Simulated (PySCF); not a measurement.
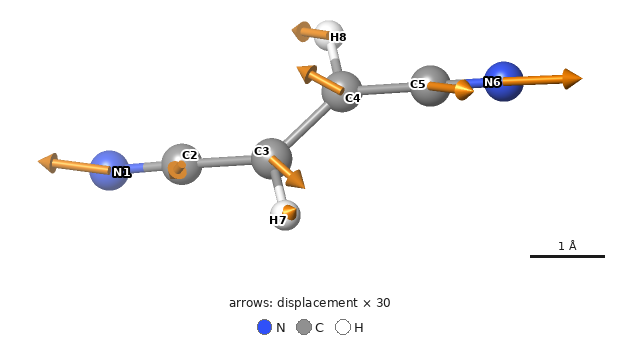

This is a relaxation of C$_{4}$H$_{2}$N$_{2}$. The starting structure is drawn; orange arrows show the displacements, magnified 30 times. The two geometries are superimposed by the best rigid fit.

A ball-and-stick model, seen from a free direction.

The start comes from GFN2-xTB. Its atoms were then displaced at random by about 0.01 Å.

Computed with PBE0-D3(BJ)/def2-SVP geometry optimisation, gas phase in PySCF 2.14.0, density-fitted response routines. 

Q: Describe the change and its energy.

A: N6 moves most after the best rigid fit: 0.038 Å. Largest moves by element: N 0.038 Å, C 0.030 Å, H 0.025 Å. Among the contacts that change: C4–C5 1.373 → 1.424 Å, C2–C3 1.397 → 1.424 Å, N1–C2 1.135 → 1.159 Å, C3–H7 1.109 → 1.094 Å. Among the angles between lasting bonds that change: C2–C3–C4 124.6° → 122.3°, C4–C3–H7 118.9° → 120.9°. The energy falls by 3.04 kcal/mol in 4 geometry steps. The run took 12 s on 1 thread of AMD EPYC 7B13, with other jobs on the host.
